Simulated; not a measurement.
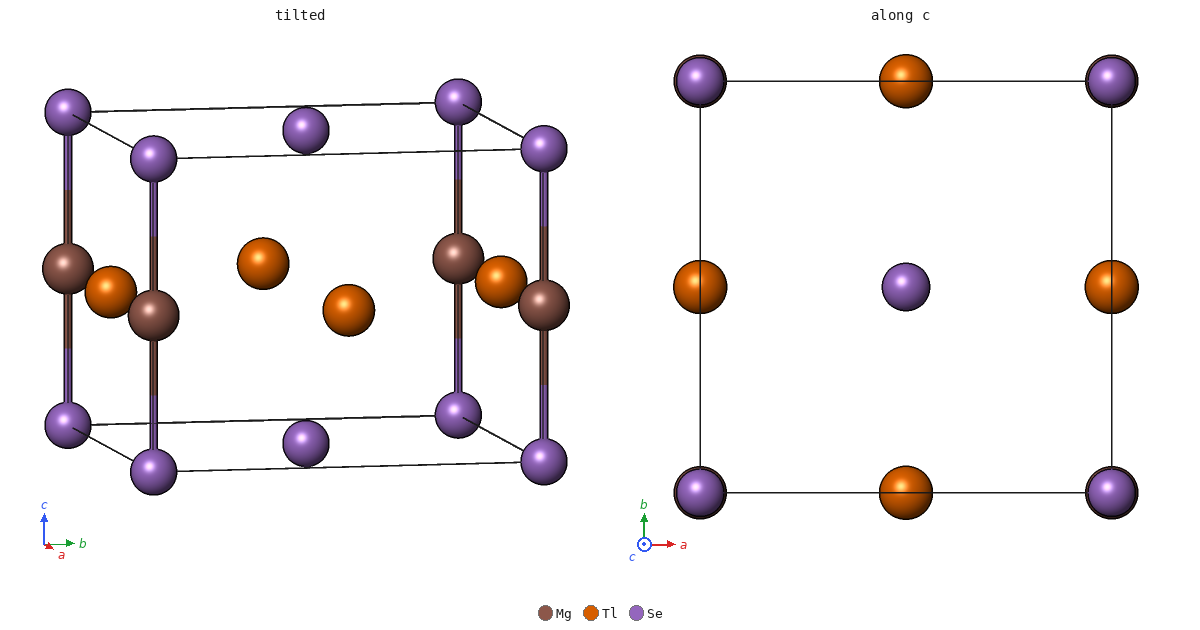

The figure gives a ball-and-stick picture of the atoms, viewed slightly off an axis and along the c axis. The edges of the conventional unit cell are marked. Cell: a = 5.93 Å, b = 5.93 Å, c = 4.68 Å, α = 90.00°, β = 90.00°, γ = 90.00°.

The structure comes from a random cell made by a generator, so it need not be a real form of the compound. Earlier steps of the study, as a rule a relaxation of our own, may have changed the cell and positions, so they can lie some per cent off the listed ones. It was run through an electronic-structure code as a DFT input.

Caption:

Answer. The structure is one of MgTl₂Se₂. It belongs to space group P4/mmm (No. 123) and has a primitive tetragonal lattice. The cell comprises 1 formula unit: 1 Mg, 2 Tl, 2 Se. The Mg atoms are each bonded to two Se in a linear arrangement at about 2.3 Å. Se takes two kinds of site: 1a with two Mg in a linear arrangement at about 2.3 Å; 1c with no bonds drawn. The bonds build MgSe chains along [001]; some Se and Tl atoms get no bond from the drawing's distance rule.

Electronic-structure method: DFT PBE, scalar-relativistic, plane waves, PAW. Parameters: plane-wave cutoff 420 eV, a 6×6×8 grid in reciprocal space, Gaussian smearing of 0.1 eV, no spin polarisation.

Classify it as metallic or gapped, with the value.

Answer. A metal: bands cross the Fermi level.

How are the electrons shared out in a Bader analysis?

Answer. Mg +1.49 e; Tl +0.26 e; Se -1.24 to -0.78 e.

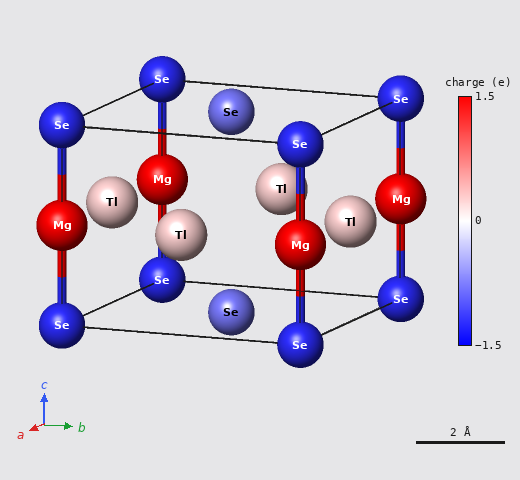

The atoms coloured by those charges. The run's cell of 5 atoms is drawn.

Does the calculation find this structure at rest?

Answer. Yes. All forces vanish to within 0.01 eV/Å. The pressure is 0.0 GPa, close to zero.

The PBE single point behind this (5 atoms in its input) took 2.9 min (wall time) on one thread of Arm Neoverse N1, with a peak memory of 0.78 GiB. Command: `dft run input.yaml --threads 1 --pin off --max-ram 2560MiB --backend cpu --events-out ev --progress --plain --runs-dir out`. The host was shared with other jobs. The program was a development build.
